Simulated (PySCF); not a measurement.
AlCp (C₅H₅Al).

Method: PBE0/aug-cc-pVDZ; geometry: GFN2-xTB; program: PySCF. No frequency check shows the geometry to be a minimum.

Input

```python
import numpy as np
from pyscf import gto, scf, dft
from pyscf.scf import atom_ks, atom_hf
from scipy.linalg import block_diag

def solve(mol, dm0=None, hcore=None):
    mf = (dft.UKS if mol.spin else dft.RKS)(mol, xc='pbe0')
    mf.grids.level = 3
    mf = mf.density_fit(auxbasis='def2-universal-jkfit')
    mf.conv_tol, mf.max_cycle = 1e-8, 80
    if hcore is not None:
        mf.get_hcore = lambda *args: hcore
    mf.kernel(dm0)
    if not mf.converged:
        mf = mf.newton().run(mf.mo_coeff, mf.mo_occ, max_cycle=30)
    assert mf.converged, 'SCF not converged'
    return mf

mol = gto.M(atom='''
Al    -1.56087     0.00012     0.00636
C      0.56961    -0.37484     1.13274
C      0.56752     0.96414     0.70475
C      0.55949     0.97157    -0.70041
C      0.55833    -0.36513    -1.14088
C      0.56287    -1.19593    -0.00759
H      0.68834    -0.71093     2.14963
H      0.68439     1.82807     1.33806
H      0.66916     1.84157    -1.32668
H      0.66695    -0.69155    -2.16204
H      0.67556    -2.26756    -0.01324
''', basis='aug-cc-pvdz', charge=0, spin=0, verbose=4)
mf = solve(mol)
out = dict(e0=mf.e_tot, dm0=mf.make_rdm1(), c=mf.mo_coeff, occ=mf.mo_occ, eps=mf.mo_energy)
for name, dq, spin in [('cation', 1, 1), ('anion', -1, 1)]:
    ion = mol.copy().set(charge=mol.charge + dq, spin=spin).build()
    mi = solve(ion)
    if spin and dq > 0 and mol.nao < 130:
        c, _, stable, _ = mi.stability(return_status=True)
        if not stable:
            mi = solve(ion, mi.make_rdm1(c, mi.mo_occ))
    print(name, 'vertical energy change / eV', (mi.e_tot - mf.e_tot) * 27.211386)
    out.update({'e_' + name: mi.e_tot, 'dm_' + name: mi.make_rdm1(), 's2_' + name: mi.spin_square()[0], 'eps_' + name: mi.mo_energy, 'occ_' + name: mi.mo_occ})
# spherically averaged free atoms, for the promolecule
atm = atom_ks.get_atm_nrks(mol, xc='pbe0')
pro = block_diag(*[(atm[a[0]][2] * atm[a[0]][3]) @ atm[a[0]][2].T for a in mol._atom])
np.savez('result.npz', pro=pro, **out)
```

Command:

```sh
OMP_NUM_THREADS=1 python input.py
```

The run took 2.2 min on 1 thread of Intel(R) Xeon(R) Platinum 8559C (Emerald Rapids), on a shared host, peak memory 0.9 GiB.

Partitions, critical points and surface values were worked out afterwards from this run's density.

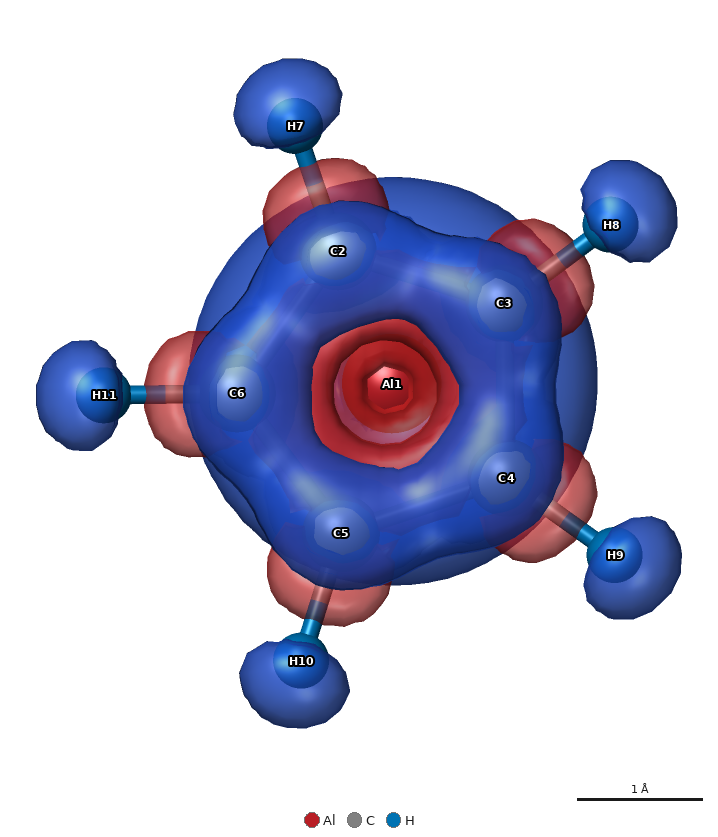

Fukui function f⁻ = ρ(N) − ρ(N−1) at fixed geometry, surfaces at ±0.015 e/Å³ (blue positive, red negative).

On which atoms does the density change most on removal of an electron?

Answer. f⁻ (Hirshfeld-condensed) is largest on Al1 (0.59); the vertical ionisation energy is 8.25 eV (the stability of the cation's solution wasn't checked). Condensed values hint at sites of electrophilic attack but needn't mark the atom that reacts. Orbital relaxation makes it negative in places (0.15 e in all).
